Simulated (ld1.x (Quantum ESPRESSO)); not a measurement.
# Tm: pseudopotential generation

- system: thulium (Tm, Z = 69), core [Kr] 4d10 4f12, reference valence 5s2 5p6 5d1 6s2 6p0, valence charge 11.
- method: TM potential, PBE, scalar-relativistic, made with ld1.x (Quantum ESPRESSO) 7.5

## Input file
```
 &input
   title='Tm', zed=69., rel=1, dft='PBE', iswitch=3,
   config='[Xe] 4f12 5d1 5f-2 6s2 6p0',
   nld=4, rlderiv=2.70, eminld=-6.0, emaxld=5.0, deld=0.02
 /
 &inputp
   pseudotype=2, tm=.true., lloc=1,
   nlcc=.false.,
   file_pseudopw='Tm.UPF', file_wfcaegen='ae.wfc', file_wfcncgen='nc.wfc', file_beta='beta', file_chi='chi'
 /
4
5S  1  0   2.00   0.00  1.30  1.30  0.0
5D  3  2   1.00   0.00  2.40  2.40  0.0
5F  4  3  -2.00   0.05  2.50  2.50  0.0
5P  2  1   6.00   0.00  1.80  1.80  0.0
 &test
   configts(1)='5s2 5p6 5d1 6s2 6p0'
 /
```

Hardware: 1 CPU thread, shared host.

Launched with:
```bash
ld1.x < Tm.in > Tm.out
```

## Output
```
     Program LD1 v.7.5
     --------------------------- All-electron run ----------------------------

     Tm
     scalar relativistic calculation

     atomic number is 69.00
     dft =PBE   lsd =0 sic =0 latt =0  beta=0.20 tr2=1.0E-14
     Exchange-correlation= PBE
                           (   1   4   3   4   0   0   0)
     mesh =1269 r(mesh) = 101.07810 a.u. xmin = -7.00 dx = 0.01250
     1 Ry =  13.60569312 eV, c = 137.03599908

     n l     nl                  e(Ry)          e(Ha)          e(eV)
     1 0     1S 1( 2.00)     -4358.3698     -2179.1849    -59298.6417
     2 0     2S 1( 2.00)      -735.7660      -367.8830    -10010.6061
     2 1     2P 1( 6.00)      -649.6279      -324.8139     -8838.6378
     3 0     3S 1( 2.00)      -165.8262       -82.9131     -2256.1799
     3 1     3P 1( 6.00)      -139.7481       -69.8741     -1901.3703
     4 0     4S 1( 2.00)       -33.1176       -16.5588      -450.5878
     4 1     4P 1( 6.00)       -24.5410       -12.2705      -333.8978
     3 2     3D 1(10.00)      -107.5734       -53.7867     -1463.6101
     5 0     5S 1( 2.00)        -4.2380        -2.1190       -57.6612
     5 1     5P 1( 6.00)        -2.2334        -1.1167       -30.3868
     4 2     4D 1(10.00)       -13.1553        -6.5776      -178.9867
     4 3     4F 1(12.00)        -0.7031        -0.3515        -9.5660
     5 2     5D 1( 1.00)        -0.1450        -0.0725        -1.9725
     6 0     6S 1( 2.00)        -0.3301        -0.1651        -4.4918
     6 1     6P 1( 0.00)        -0.0982        -0.0491        -1.3363

     final scf error:  7.2E-15 reached in  29 iterations

     Etot =  -27134.584776 Ry,  -13567.292388 Ha, -369184.833484 eV

     Ekin =   29498.032809 Ry,   14749.016404 Ha,  401341.182130 eV
     Encl =  -66664.923321 Ry,  -33332.461660 Ha, -907022.488769 eV
     Eh   =   10601.799770 Ry,    5300.899885 Ha,  144244.834216 eV
     Exc  =    -569.494034 Ry,    -284.747017 Ha,   -7748.361060 eV

     normalization and overlap integrals

     s(1S/1S) =  1.000000  <r> =   0.0200  <r2> =    0.0005  r(max) =   0.0126
     s(2S/2S) =  1.000000  <r> =   0.0849  <r2> =    0.0085  r(max) =   0.0718
     s(2P/2P) =  1.000000  <r> =   0.0754  <r2> =    0.0069  r(max) =   0.0588
     s(3S/3S) =  1.000000  <r> =   0.2210  <r2> =    0.0558  r(max) =   0.2026
     s(3P/3P) =  1.000000  <r> =   0.2203  <r2> =    0.0563  r(max) =   0.2001
     s(4S/4S) =  1.000000  <r> =   0.4974  <r2> =    0.2793  r(max) =   0.4623
     s(4P/4P) =  1.000000  <r> =   0.5277  <r2> =    0.3169  r(max) =   0.4860
     s(3D/3D) =  1.000000  <r> =   0.1999  <r2> =    0.0469  r(max) =   0.1638
     s(5S/5S) =  1.000000  <r> =   1.2134  <r2> =    1.6581  r(max) =   1.0815
     s(5P/5P) =  1.000000  <r> =   1.4377  <r2> =    2.3551  r(max) =   1.2410
     s(4D/4D) =  1.000000  <r> =   0.5699  <r2> =    0.3770  r(max) =   0.4983
     s(4F/4F) =  1.000000  <r> =   0.7581  <r2> =    0.7640  r(max) =   0.4921
     s(5D/5D) =  1.000000  <r> =   2.8883  <r2> =   10.6263  r(max) =   1.8746
     s(6S/6S) =  1.000000  <r> =   3.7391  <r2> =   15.9473  r(max) =   3.1689
     s(6P/6P) =  1.000000  <r> =   5.4597  <r2> =   34.6531  r(max) =   4.3859

     ------------------------ End of All-electron run ------------------------

     --------------------- Generating NC pseudopotential ---------------------

      Generating local pot.: lloc=1, matching radius rcloc =   1.8000

      Wfc   5S  rcut= 1.305  Using Troullier-Martins method

      Wfc   5D  rcut= 2.377  Using Troullier-Martins method

      Wfc   5F  rcut= 2.499  Using Troullier-Martins method

       Warning: n=2, l=0 expected 1 nodes, found 2
       Setting wfc to zero for this iteration
       (This warning will only be printed once per wavefunction)

     ------------------- End of pseudopotential generation -------------------

     --------------------------- All-electron run ----------------------------

     Tm
     scalar relativistic calculation

     atomic number is 69.00
     dft =PBE   lsd =0 sic =0 latt =0  beta=0.20 tr2=1.0E-14
     Exchange-correlation= PBE
                           (   1   4   3   4   0   0   0)
     mesh =1269 r(mesh) = 101.07810 a.u. xmin = -7.00 dx = 0.01250
     1 Ry =  13.60569312 eV, c = 137.03599908

     n l     nl                  e(Ry)          e(Ha)          e(eV)
     1 0     1S 1( 2.00)     -4358.3698     -2179.1849    -59298.6417
     2 0     2S 1( 2.00)      -735.7660      -367.8830    -10010.6061
     2 1     2P 1( 6.00)      -649.6279      -324.8139     -8838.6378
     3 0     3S 1( 2.00)      -165.8262       -82.9131     -2256.1799
     3 1     3P 1( 6.00)      -139.7481       -69.8741     -1901.3703
     4 0     4S 1( 2.00)       -33.1176       -16.5588      -450.5878
     4 1     4P 1( 6.00)       -24.5410       -12.2705      -333.8978
     3 2     3D 1(10.00)      -107.5734       -53.7867     -1463.6101
     5 0     5S 1( 2.00)        -4.2380        -2.1190       -57.6612
     5 1     5P 1( 6.00)        -2.2334        -1.1167       -30.3868
     4 2     4D 1(10.00)       -13.1553        -6.5776      -178.9867
     4 3     4F 1(12.00)        -0.7031        -0.3515        -9.5660
     5 2     5D 1( 1.00)        -0.1450        -0.0725        -1.9725
     6 0     6S 1( 2.00)        -0.3301        -0.1651        -4.4918
     6 1     6P 1( 0.00)        -0.0982        -0.0491        -1.3363

     final scf error:  7.2E-15 reached in  29 iterations

     Etot =  -27134.584776 Ry,  -13567.292388 Ha, -369184.833484 eV

     Ekin =   29498.032809 Ry,   14749.016404 Ha,  401341.182130 eV
     Encl =  -66664.923321 Ry,  -33332.461660 Ha, -907022.488769 eV
     Eh   =   10601.799770 Ry,    5300.899885 Ha,  144244.834216 eV
     Exc  =    -569.494034 Ry,    -284.747017 Ha,   -7748.361060 eV

     normalization and overlap integrals

     s(1S/1S) =  1.000000  <r> =   0.0200  <r2> =    0.0005  r(max) =   0.0126
     s(2S/2S) =  1.000000  <r> =   0.0849  <r2> =    0.0085  r(max) =   0.0718
     s(2P/2P) =  1.000000  <r> =   0.0754  <r2> =    0.0069  r(max) =   0.0588
     s(3S/3S) =  1.000000  <r> =   0.2210  <r2> =    0.0558  r(max) =   0.2026
     s(3P/3P) =  1.000000  <r> =   0.2203  <r2> =    0.0563  r(max) =   0.2001
     s(4S/4S) =  1.000000  <r> =   0.4974  <r2> =    0.2793  r(max) =   0.4623
     s(4P/4P) =  1.000000  <r> =   0.5277  <r2> =    0.3169  r(max) =   0.4860
     s(3D/3D) =  1.000000  <r> =   0.1999  <r2> =    0.0469  r(max) =   0.1638
     s(5S/5S) =  1.000000  <r> =   1.2134  <r2> =    1.6581  r(max) =   1.0815
     s(5P/5P) =  1.000000  <r> =   1.4377  <r2> =    2.3551  r(max) =   1.2410
     s(4D/4D) =  1.000000  <r> =   0.5699  <r2> =    0.3770  r(max) =   0.4983
     s(4F/4F) =  1.000000  <r> =   0.7581  <r2> =    0.7640  r(max) =   0.4921
     s(5D/5D) =  1.000000  <r> =   2.8883  <r2> =   10.6263  r(max) =   1.8746
     s(6S/6S) =  1.000000  <r> =   3.7391  <r2> =   15.9473  r(max) =   3.1689
     s(6P/6P) =  1.000000  <r> =   5.4597  <r2> =   34.6531  r(max) =   4.3859

     ------------------------ End of All-electron run ------------------------

     Computing logarithmic derivative in   2.71058

       Warning: n=1, l=0 expected 0 nodes, found 1
       Setting wfc to zero for this iteration
       (This warning will only be printed once per wavefunction)

 %%%%%%%%%%%%%%%%%%%%%%%%%%%%%%%%%%%%%%%%%%%%%%%%%%%%%%%%%%%%%%%%%%%%%%%%%%%%%%
     Error in routine run_pseudo (1):
     Errors in PS-KS equation
 %%%%%%%%%%%%%%%%%%%%%%%%%%%%%%%%%%%%%%%%%%%%%%%%%%%%%%%%%%%%%%%%%%%%%%%%%%%%%%

     stopping ...
```

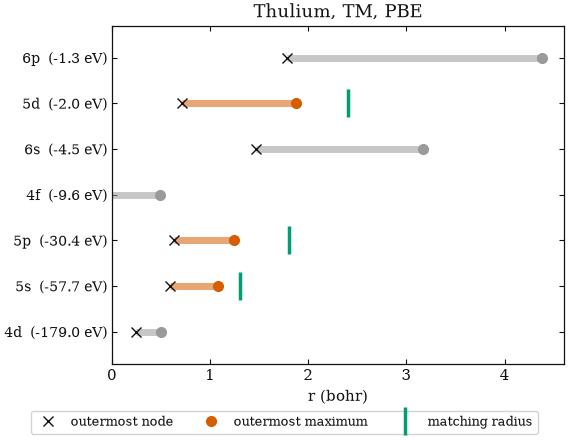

Figure 1. Outer shells of the all-electron reference atom: each bar runs from the outermost node (or the nucleus) to the outermost maximum of u(r); the tick is the radius chosen for the pseudo-wave. Shells without a tick have no pseudo-wave of their own. Levels, nodes and maxima are from ld1.x, scalar-relativistic.

- Radii against the shells: 5s: 1.30 bohr, outside the maximum; 5p: 1.80 bohr, outside the maximum; 5d: 2.40 bohr, outside the maximum.

## Outcome

- outcome: ended with an error
- wall time: 0.98 s

## What went wrong

The generator stopped with the message “run_pseudo: Errors in PS-KS equation”. In words: the pseudo-atom solver did not find the valence states with the expected number of nodes, which is the usual sign of a ghost state. The open f shell is frozen into the core, so the potential fits one valence alone and carries no f magnetism.
